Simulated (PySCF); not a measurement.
Excited-state calculation, with input and output: C2H8BNO

C2H8BNO, computed with TDDFT HF/def2-SVPD, vertical, gas phase, core orbitals frozen in the response (PySCF 2.14.0).

The geometry comes from this level: PBE0-D3(BJ)/def2-SVP.

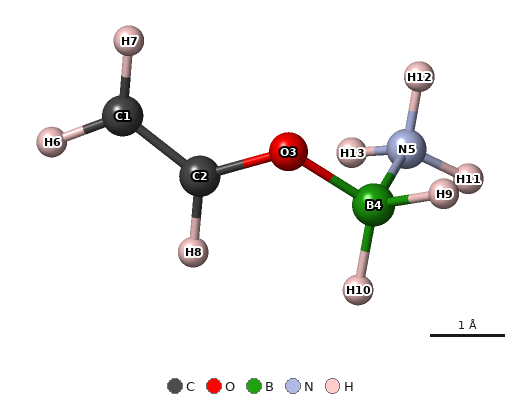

*The input geometry (ball-and-stick view, seen at a tilt; atoms are numbered from 1 in the order of the input).*

Bond lengths as drawn: B–H 1.22 to 1.23 Å, B–N 1.66 Å, B–O 1.44 Å, C–C 1.34 Å, C–H 1.09 to 1.10 Å, C–O 1.34 Å and H–N 1.02 Å.

The input
```
{"job": {"kind": "uv", "xc": "HF", "basis": "def2-SVPD", "ip": true}, "charge": 0, "multiplicity": 1}
C      2.393902     0.086462     0.551177
C      1.297120    -0.430881    -0.015863
O      0.445836     0.262308    -0.775732
B     -0.911496    -0.196434    -0.940241
N     -1.725118     0.458045     0.350985
H      3.064094    -0.553311     1.126349
H      2.653214     1.139315     0.416443
H      1.044718    -1.496353     0.113118
H     -1.454691     0.296936    -1.917407
H     -1.068932    -1.409483    -0.816477
H     -2.719508     0.229473     0.329617
H     -1.623681     1.474329     0.335286
H     -1.334085     0.122362     1.233524
```

The first line tells a small driver script what to run in PySCF; the rest is the geometry in Å.

Machine: 1 CPU thread, shared host.

Launched with:
```bash
OMP_NUM_THREADS=1 python <driver script> task.json out
```

The program's output
```
final grid: 98800 points
cycle   1  E = -234.1446467291  dE =  7.571e-01  |g| = 5.909e-01  |ddm| = 4.415e+00
cycle   2  E = -234.2226427643  dE = -7.800e-02  |g| = 3.099e-01  |ddm| = 1.367e+00
cycle   3  E = -234.2412601102  dE = -1.862e-02  |g| = 7.683e-02  |ddm| = 4.496e-01
cycle   4  E = -234.2428554716  dE = -1.595e-03  |g| = 1.472e-02  |ddm| = 1.966e-01
cycle   5  E = -234.2429256001  dE = -7.013e-05  |g| = 5.378e-03  |ddm| = 4.008e-02
cycle   6  E = -234.2429358546  dE = -1.025e-05  |g| = 1.212e-03  |ddm| = 1.520e-02
cycle   7  E = -234.2429370135  dE = -1.159e-06  |g| = 4.425e-04  |ddm| = 5.615e-03
cycle   8  E = -234.2429371398  dE = -1.263e-07  |g| = 1.310e-04  |ddm| = 1.648e-03
cycle   9  E = -234.2429371513  dE = -1.158e-08  |g| = 5.085e-05  |ddm| = 4.424e-04
cycle  10  E = -234.2429371528  dE = -1.518e-09  |g| = 1.588e-05  |ddm| = 1.784e-04
cycle  11  E = -234.2429371530  dE = -1.976e-10  |g| = 5.675e-06  |ddm| = 7.763e-05
converged SCF energy = -234.2429371530

Static polarisability (au): isotropic 55.957, principal 46.752 49.622 71.498

Singlet excitations
state   eV       nm        f      main configurations
  1   6.6115    187.5   0.03682   H->L 0.52, H->L+2 0.40
  2   7.1064    174.5   0.48414   H->L+5 0.53, H->L+6 0.12
  3   7.4306    166.9   0.03829   H->L+2 0.42, H->L 0.32
  4   7.7118    160.8   0.00589   H->L+3 0.42, H->L+4 0.18, H->L+5 0.17
  5   8.2562    150.2   0.00086   H->L+1 0.54, H->L+3 0.11, H->L+8 0.09
  6   8.4845    146.1   0.03789   H-1->L 0.84
  7   8.7692    141.4   0.03103   H->L+4 0.36, H->L+1 0.17, H->L 0.10
  8   8.9950    137.8   0.05194   H->L+6 0.27, H->L+3 0.20, H->L+7 0.10
  9   9.0954    136.3   0.00063   H->L+12 0.23, H->L+11 0.19, H->L+10 0.13
 10   9.3888    132.1   0.00464   H-2->L+5 0.18, H-3->L+5 0.15, H-1->L+5 0.11

Triplet excitations (Tamm-Dancoff, eV): 3.7130 6.3485 7.2698 7.5534
Vertical ionisation energy (delta-SCF) = 7.2326 eV
```

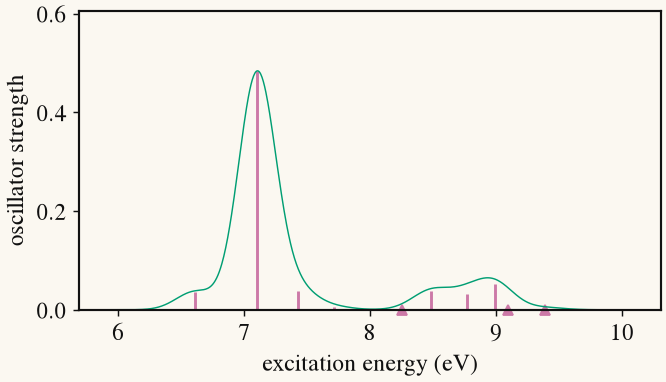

*Computed excitations as sticks (degenerate states added up, dark ones marked on the axis), with a Gaussian envelope of 0.35 eV full width at half maximum, scaled to the tallest.*

Of the 10 states the lowest lies at 6.61 eV (f = 0.037); the strongest line is at 7.11 eV, or 174 nm (f = 0.484).

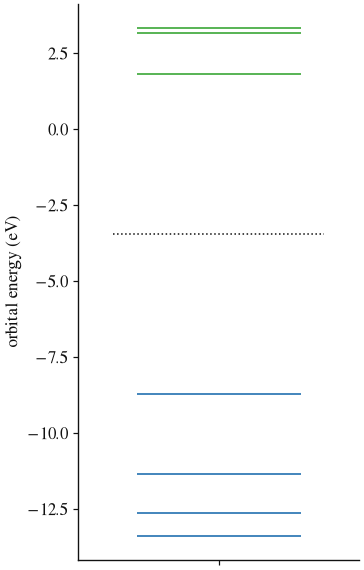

*Orbital energies near the frontier; the dotted line parts filled from empty levels, and levels within 0.02 eV of each other stand side by side.*

Highest filled −8.73 eV, lowest empty 1.80 eV, 10.53 eV apart.

Key numbers

| quantity | value |
| --- | --- |
| outcome | converged |
| total energy | −234.242937 hartree |
| HOMO | −8.73 eV |
| LUMO | 1.80 eV |
| dipole moment | 5.59 D |
| mean polarisability | 55.96 a.u. |
| vertical ionisation energy | 7.23 eV |
| lowest singlet excitation | 6.61 eV |
| wall time | 7.9 s |
| peak memory | 0.72 GiB |

Hardware used: one thread of Arm Neoverse V1. The machine was shared with other jobs.
